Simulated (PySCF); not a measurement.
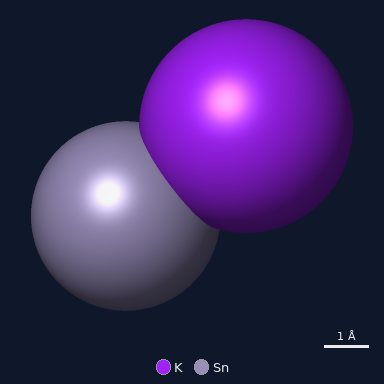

A diatomic species, drawn at its CCSD(T)/3-21G (UHF) bond length. Charge 0, quartet. Singly occupied orbitals: π↑↑ σ↑. Program: PySCF 2.14.0; non-relativistic.

Give the equilibrium distance, the harmonic wavenumber and the dissociation energy to ground-configuration atoms with B3LYP/3-21G (UKS); CAM-B3LYP/3-21G (UKS); CCSD(T)/3-21G (UHF); M06-2X/3-21G (UKS); MP2/3-21G (UHF); PBE/3-21G (UKS); PBE0/3-21G (UKS); SCS-MP2/3-21G (UHF); r2SCAN/3-21G (UKS).

The species is KSn.

| level | r_e (Å) | ω_e (cm⁻¹) | D_e (eV) |
| --- | --- | --- | --- |
| B3LYP/3-21G (UKS) | 3.453 | 115 | 1.01 |
| CAM-B3LYP/3-21G (UKS) | 3.401 | 123 | 1.01 |
| CCSD(T)/3-21G (UHF) | 3.527 | 120 | 0.94 |
| M06-2X/3-21G (UKS) | 3.371 | 135 | 1.43 |
| MP2/3-21G (UHF) | 3.511 | 122 | 0.94 |
| PBE/3-21G (UKS) | 3.450 | 115 | 1.19 |
| PBE0/3-21G (UKS) | 3.424 | 121 | 1.20 |
| SCS-MP2/3-21G (UHF) | 3.509 | 123 | 0.89 |
| r2SCAN/3-21G (UKS) | 3.439 | 122 | 1.39 |
